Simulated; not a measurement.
# Run report: C$_{2}$H$_{3}$FSi, single-point calculation

The run: single-point calculation of C$_{2}$H$_{3}$FSi. Method and program: CCSD(T)/def2-SVP, RHF.

The geometry was optimised with r2SCAN/def2-SVP.

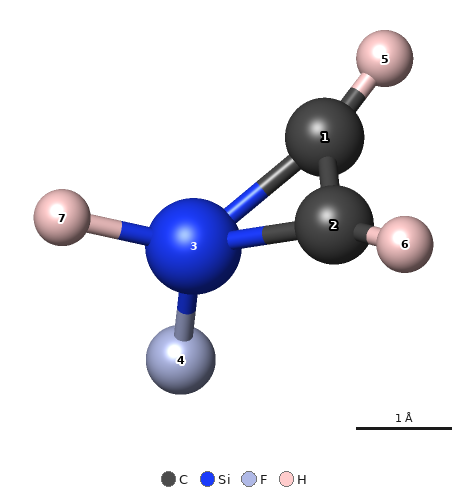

The structure (ball-and-stick view, seen at a tilt; atoms are numbered from 1 in the order of the input). Bond lengths as drawn: C–C 1.36 Å, C–H 1.10 Å, C–Si 1.80 Å, F–Si 1.63 Å and H–Si 1.48 Å.

Results in brief

| quantity | value |
| --- | --- |
| outcome | converged |
| total energy | −466.187520 hartree |
| SCF energy | −465.607057 hartree |
| MP2 energy | −466.141110 hartree |
| CCSD energy | −466.169877 hartree |
| correlation energy | −0.580463 hartree |
| (T) correction | −0.017643 hartree |
| basis functions | 75 |
| T1 diagnostic | 0.013 |
| SCF solution under orbital rotations | stable |
| hardware | 1 thread of Arm Neoverse V2, 24 GiB of memory available, shared host |
| wall time | 2.8 s |
| peak memory | 0.2 GiB |

Input
```yaml
crystal:
  periodic: [false, false, false]
  atoms:
    - {symbol: C, position_ang: [0.328997, 0.682453, 1.054569]}
    - {symbol: C, position_ang: [1.058943, -0.079579, 0.203329]}
    - {symbol: Si, position_ang: [-0.643033, 0.101896, -0.338836]}
    - {symbol: F, position_ang: [-1.060305, 1.078371, -1.570558]}
    - {symbol: H, position_ang: [0.557104, 1.222890, 1.980325]}
    - {symbol: H, position_ang: [2.107780, -0.395997, 0.172014]}
    - {symbol: H, position_ang: [-1.685286, -0.943934, -0.296444]}
basis:
  gaussian:
    orbitals: def2-SVP
correlation:
  method: ccsd_t
  frozen_orbitals: {C: 1, F: 1, H: 0, Si: 5}
scf:
  omitted_lower_state_checks: [cluster_reference, increment]
```

Run as:
```bash
dft run in.yaml --threads 1 --pin off --max-ram 3480MiB --events-out events.jsonl --progress --plain --runs-dir runs
```

The program's output
```
Functional definition: HF
  name "HF"
  exchange = exact_x
  correlation = 0
these checks for a lower state are left out or cut short: cluster_reference, increment
743 factors; integrals over basis functions are off by at most 1.0e-3 eV
mean field evaluation 1: about -12667.5382 eV, gradient 3.0e1 eV
mean field evaluation 2: about -12667.5419 eV, gradient 3.0e1 eV
mean field evaluation 4: about -12669.7876 eV, gradient 2.8e0 eV
mean field evaluation 8: about -12669.8135 eV, gradient 7.4e-5 eV
mean field -12669.81346808 eV, -465.6070570438 hartree, gradient 2.0e-6 eV, S^2 0.000000; 0 other end points of the search recorded, 0 dependent functions left out
8 core orbitals not correlated: weight in the atoms' cores, before any rotation towards them, 1.000 or more for the frozen orbitals, at most 0.000 for the correlated occupied ones
reference -12669.81346808 eV, -465.6070570438 hartree; 11, 11 occupied and 56, 56 virtual orbitals, 743 factors
second order -14.53231027 eV of doubles, -0.00000000 eV of singles
cycle   1  -14.82798458 eV  change   -3.0e-1 eV  update   9.2e-2
cycle   2  -15.21453504 eV  change   -3.9e-1 eV  update   2.9e-2
cycle   3  -15.31653434 eV  change   -1.0e-1 eV  update   1.5e-2
cycle   4  -15.31533994 eV  change    1.2e-3 eV  update   3.8e-3
cycle   5  -15.31473004 eV  change    6.1e-4 eV  update   1.4e-3
cycle   6  -15.31514459 eV  change   -4.1e-4 eV  update   4.2e-4
cycle   7  -15.31513460 eV  change    1.0e-5 eV  update   1.5e-4
cycle   8  -15.31510746 eV  change    2.7e-5 eV  update   4.7e-5
cycle   9  -15.31511580 eV  change   -8.3e-6 eV  update   1.9e-5
perturbative correction -0.48008028 eV, -0.0176426250 hartree
Total energy: -12685.60866416 eV, -466.1875197934 hartree
Checks for a lower state left out: cluster_reference, increment
```
